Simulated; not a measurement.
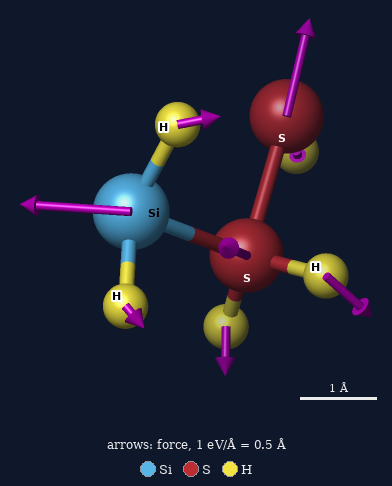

Starting geometry of SiH$_{5}$S$_{2}$ (charge +1) with the computed forces as purple arrows. Style: ball-and-stick. Shown from a free direction.

The calculation used an electronic-structure code, RKS PBE-D4/def2-SVP. (force threshold 0.03 eV/Å; at most 250 steps)

> Is this structure relaxed? If not, where do the atoms go?

It isn't relaxed: the largest force vector, on the Si atom, is 3.10 eV/Å. The final displacements have little in common with the starting forces (cosine between the two patterns 0.23). An H atom moves most after the best rigid fit: 0.71 Å. Largest moves by element: H 0.71 Å, S 0.69 Å, Si 0.41 Å. Near-neighbour distances that change, for instance: S–S 2.056 → 2.163 Å, H–Si 1.475 → 1.551 Å, S–Si 2.270 → 2.344 Å, H–Si 1.474 → 1.530 Å. Bond angles that change, for instance: Si–S–H 98.9° → 131.7°, S–Si–H 100.6° → 73.1°, H–S–H 115.7° → 95.2°. After 13 accepted moves (14 points after the start) the energy has fallen by 39.6 kcal/mol. The largest force component goes from 2.9 to 0.028 eV/Å. The line search rejected the trial step at point 10 of the run, counted from 0. Cost: 17 s on 2 threads of Arm Neoverse V2, with other jobs on the host.
